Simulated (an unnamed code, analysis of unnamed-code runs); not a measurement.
# Tl_Ba (−1) in a 64-atom cell of BaO (Fm-3m), part 2 of 2

One charge state (−1) of a substitutional impurity in BaO (Fm-3m), run in a cell of 64 host atoms with 1 Ba taken out and 1 Tl put in.

unnamed code; plane-wave PAW DFT, LDA; relaxation and single points of a defect supercell at fixed charge in a uniform background.

So far: The starting structure; Geometry, LDA.

### Step 3. Levels and charges at this geometry

Level of this step: plane-wave PAW DFT, LDA; single point of a charged defect supercell on the structure relaxed with LDA (unnamed code).

The relaxed structure is kept and the sampling changed to a 2×2×2 shifted mesh. This run also reports how far each state near the gap is spread.

The sampling is now a 2×2×2 shifted mesh.

The input, qm1.point/input.yaml:

```yaml
crystal:
  checkpoint: "../qm1.relax_smeared.run"
  host: checkpoint
total_charge: -1
basis:
  ecutwfc: 420
  xc_grid: 2
hamiltonian:
  xc: lda
kpoints:
  mp_grid: { grid: [2, 2, 2], shift: [0.5, 0.5, 0.5] }
scf:
  occupations: { method: fermi_dirac, width: 0.01 }
  max_iter: 100
output:
  forces: true
  eigenvalues: true
  charged_corrections:
    epsilon: 4.31
    static_epsilon: 77.09
    defect_position: [0.5, 0.5, 0.5]
  eigenstates: { localisation: true }
  populations: true
  band_densities: [{ bands: [v1, v1] }, { bands: [c1, c1] }]
  write_density: true
  write_potential: true
  volumetric_format: npy
checkpoint:
  write: "../qm1.point.run"
  compress: false
  write_wavefunctions: false
  write_every: 100000
```

The run is started by

```bash
$ dft run input.yaml --threads 4 --pin off --max-ram 14131MiB --backend cpu --events-out ev --progress --plain --runs-dir out
```

Numbers of over 12 decimals in the logs are rounded to 6 here.

The log of the run:

```text
[...]
crystal.checkpoint: the structure is that of <dir>, a `relax` run, at its step 12: its result, under lda at a charge of -1 e; 64 atoms read, 0 with a starting moment; no density is read with it (checkpoint.read); crystal.structure_sha256 for this input is
[...]
Crystal: 64 atoms, lattice volume = 1283.683 Å³
Basis set: ecut = 420 eV, 25173 PW (Γ), exchange–correlation on 150×150×150 points (8 copies of the dense FFT grid, shifted against one another)
Bands: 322, of which v1, the nominal top of the filled ones, is band 258 counted from 1 (257 counted from 0)
Symmetry: 1 space group operations
[...]
k-points: 4 of 8 (time reversal used)
[...]
SCF iter   1: F=—  HF=-208156.602307 eV  |F-HF|=—  |Δ(HF+E_count)|=         —  Δρ=1.83e-2  dr2=4.56e0  ethr=1.77e-3  ⟨swp⟩=8.0  Hψ=6307  notcnv=0  defer=127
[...]
SCF iter   9: F=-208155.663356 eV  HF=-208155.663356 eV  |F-HF|=6.02e-9  |Δ(HF+E_count)|=   1.36e-8  Δρ=7.62e-7  dr2=9.45e-9  ethr=1.94e-11  ⟨swp⟩=19.0  Hψ=10974  notcnv=0
SCF 1 converged in 9 iterations: F = -208155.663356 eV  dr2 = 9.45e-9
[...]
SCF converged after 9 iterations
Free energy (F): -208155.663356 eV
[...]
Internal energy: -208155.663356 eV  (E = F + TS)
E sigma→0 (E₀):  -208155.663356 eV
Fermi energy:    10.331025 eV
[...]
--- Forces (eV/Å), atoms counted from 1 ---
  atom   1  Ba    -0.17531469     0.17635956     0.17671238
  atom   2  Ba    -0.18940786     0.16603111     0.16675860
  [... 24 atoms left out ...]
  atom  27  Ba    -0.18416072     0.13029804     0.18015181
  atom  28  Ba    -0.18309133     0.18147629     0.13062982
  [... 2 atoms left out ...]
  atom  31  O      0.30009799    -0.00279783    -0.00335635
  [... 14 atoms left out ...]
  atom  46  O      0.03342514     0.03076456    -0.03782705
  [... 6 atoms left out ...]
  atom  53  O      0.03369622    -0.03737580     0.02926378
  [... 3 atoms left out ...]
  atom  57  Tl     0.07822382    -0.07872870    -0.07832471
  atom  58  Ba    -0.12828187     0.18024674     0.18106785
  [... 2 atoms left out ...]
  atom  61  O     -0.00595968     0.00136967    -0.29797703
  atom  62  O     -0.00621407    -0.29843605     0.00130706
  atom  63  O     -0.05616357    -0.03996233    -0.03978522
  [... 1 atom left out ...]
  max |Σ_I F_I| component: 1.62e-5 eV/Å
--- Charged-cell corrections in eV (Makov–Payne, q = -1.000 e, ε = 4.310 of the electrons, 77.090 with the ions) ---
[...]
E_corr1          = +0.436111  (monopole, q²α_M/2εL)
  F Makov-Payne    = n/a  (the rows are of the electrons' constant alone; dft place-levels tells what screens the charge)
[...]
--- Band table (eV) ---
[...]
[... further k-points left out ...]
--- Löwdin populations: 64 sites ---
  site symbol       q [e]
     0     Ba      8.2936
     1     Ba      8.2908
  [... 24 atoms left out ...]
    26     Ba      8.2802
    27     Ba      8.2802
  [... 2 atoms left out ...]
    30      O      7.2912
  [... 14 atoms left out ...]
    45      O      7.1814
  [... 6 atoms left out ...]
    52      O      7.1812
  [... 3 atoms left out ...]
    56     Tl     13.2077
    57     Ba      8.2804
  [... 2 atoms left out ...]
    60      O      7.2941
    61      O      7.2940
    62      O      7.1894
  [... 1 atom left out ...]
  spilling = 0.023542 (of n_electrons = 516.000000)
--- Band densities, each state counted as filled ---
  window                                       electrons  max residual (eV)  cut levels
  bands: [v1, v1]                               2.000000            6.8e-10           0
  bands: [c1, c1]                               2.000000             1.4e-4           0
```

The job ended after 2.7 min (4 threads of Arm Neoverse V1, shared host; peak memory 6.8 GiB).

Under LDA at a 2×2×2 shifted mesh the largest force component on this structure is 0.30 eV/Å, so it isn't at rest in these settings.

From eigenstates.tsv, first k-point; energies on the run's zero. The participation number counts the atoms that a state is spread over, of 64; bands count from 0.

| spin | band | energy (eV) | occupation | participation | largest share on | share |
| --- | --- | --- | --- | --- | --- | --- |
| both | 252 | 8.514 | 2.00 | 34.6 | O29 | 0.05 |
| both | 253 | 8.532 | 2.00 | 29.3 | O47 | 0.06 |
| both | 254 | 8.627 | 2.00 | 32.6 | O39 | 0.05 |
| both | 255 | 8.635 | 2.00 | 34.6 | O40 | 0.06 |
| both | 256 | 8.651 | 2.00 | 32.3 | O6 | 0.06 |
| both | 257 | 9.196 | 2.00 | 8.1 | Tl57 | 0.20 |
| both | 258 | 11.459 | 0.00 | 59.8 | Ba58 | 0.03 |
| both | 259 | 11.481 | 0.00 | 58.8 | Ba35 | 0.02 |
| both | 260 | 11.547 | 0.00 | 59.5 | Ba25 | 0.02 |
| both | 261 | 11.821 | 0.00 | 57.5 | Ba28 | 0.03 |
| both | 262 | 11.875 | 0.00 | 57.0 | Ba42 | 0.03 |

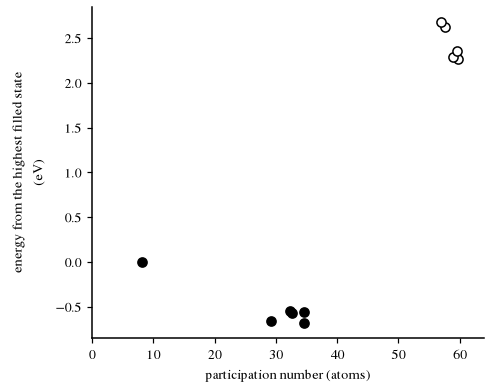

States next to the filling edge at the first k-point: energy against spread. Filled marks are occupied, open marks empty.

Under LDA at the first k-point of a 2×2×2 shifted mesh, the highest filled state is spread over 8 of 64 atoms, and the lowest empty one, 2.26 eV above it, is spread over 60 of 64 atoms.

Valence electrons by atom (Löwdin), nearest atoms first, with the excess over far atoms of the same element, which can also hold differences between inequivalent host sites (the log counts sites from 0):

```
atom  distance from the centre (Å)  electrons  excess
Tl57                          0.24     13.208       -
 O53                          2.68      7.181  -0.139
 O46                          2.68      7.181  -0.139
 O63                          2.71      7.189  -0.131
 O31                          3.04      7.291  -0.029
 O61                          3.06      7.294  -0.026
 O62                          3.06      7.294  -0.026
Ba27                          3.60      8.280  -0.011
```

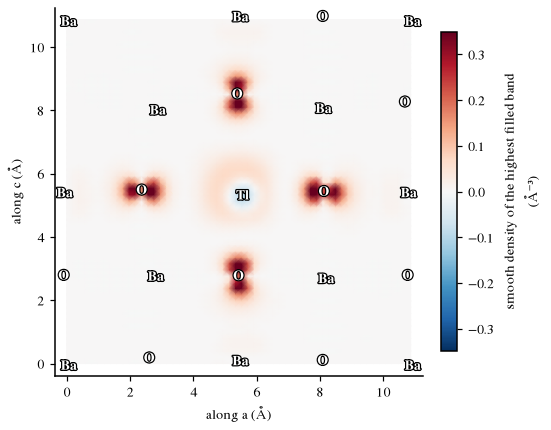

Smooth density of the highest filled band in the ac plane at fractional y = 0.500, through the centre, with atoms of Ba and O and Tl within 0.45 Å of it.

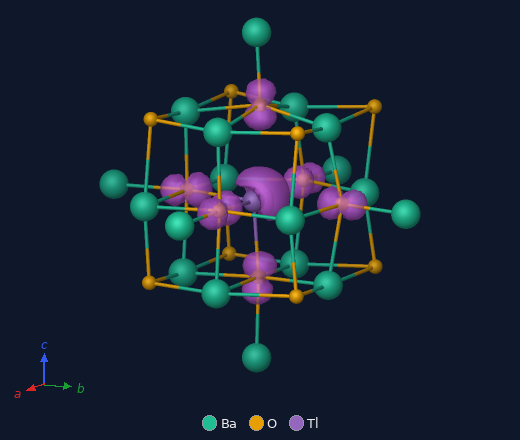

Surfaces of smooth density of the highest filled band = ±0.049 Å⁻³, which hold about 50 % of the integral of its size. The two colours are the two signs. Atoms within 5.5 Å of the centre are drawn.

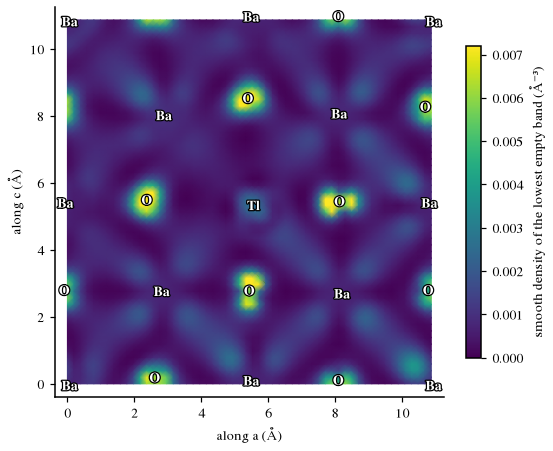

Smooth density of the lowest empty band in the ac plane at fractional y = 0.500, through the centre, with atoms of Ba and O and Tl within 0.45 Å of it.

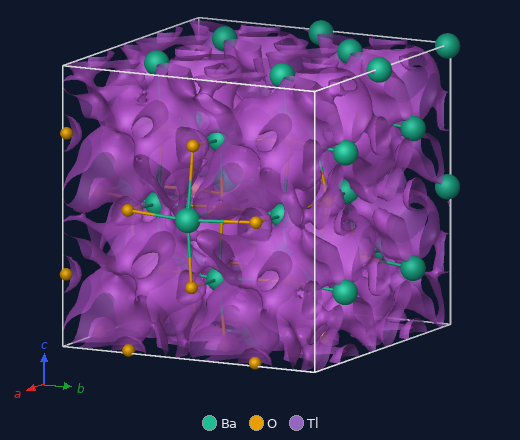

Surface of smooth density of the lowest empty band = 0.0014 Å⁻³, which holds about 70 % of the integral of its size. Bonds to atoms that aren't drawn are left out.

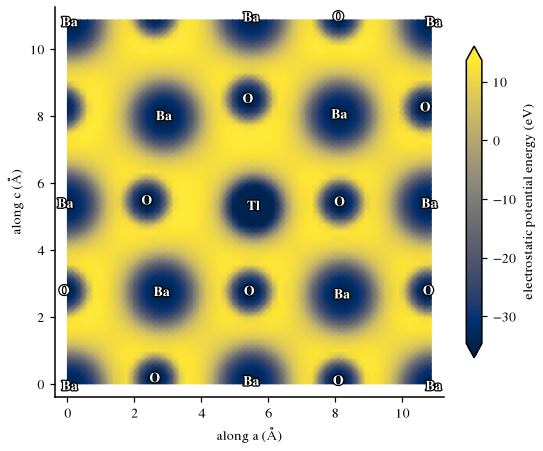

Electrostatic potential energy in the ac plane at fractional y = 0.500, through the centre, with atoms of Ba and O and Tl within 0.45 Å of it. With pseudopotentials it is smooth inside the atoms' cores, unlike the true potential.

### Step 4. What came out

| Quantity | Value |
| --- | --- |
| charge | −1 |
| total moment | none, the run has no spin polarisation |
| energy gained in the first finished relaxation of this state as set up | 2.05 eV, from the randomly displaced start |
| largest displacement from the ideal sites | 0.35 Å |
| neighbours of Tl57 | O 2.55, O 2.55, O 2.58, O 3.19, O 3.21, O 3.21 Å |
| move of Tl57 off its site | 0.24 Å |
| highest filled state at the first k-point | spread over 8 of 64 atoms |
| lowest empty state at the first k-point | 2.26 eV above it, spread over 60 of 64 atoms |

In words: At charge −1 the cell relaxes by 2.05 eV from its start (a figure that depends in part on that start) in its first finished relaxation; after the last one (LDA) atoms stand up to 0.35 Å from the ideal sites; at the first k-point the highest filled state is spread over 8 of 64 atoms and the lowest empty one lies 2.26 eV above it. The energy fell by 2.052 eV from the randomly displaced start; against the sites as typed, O61 ends farthest off, by 0.35 Å, once the mean shift is taken out. Limits: the static dielectric constant is over ten times the electronic one, which points to a soft mode and may be far too large; LDA makes the gap too small and tends to spread out bound carriers; spin–orbit coupling, which can matter with heavy atoms, is left out; force components of up to 0.30 eV/Å remain in a run at the final settings.

[Logs are printed without paths, hosts, clocks, repeated set-up lines and the standing remarks that a program may print on its own settings, such as how far it seeks lower states.]

[Hosts, paths, dates, database ids (printed as entryN), source tags and the programs' standing remarks are cut or masked in the printed files.]

[A defect's name tells the site on which it was built; relaxed atoms can leave that site.]

[For some hosts the program warned that the k-mesh of the response run may be too coarse for force constants and the static dielectric constant; such warnings are not shown here.]
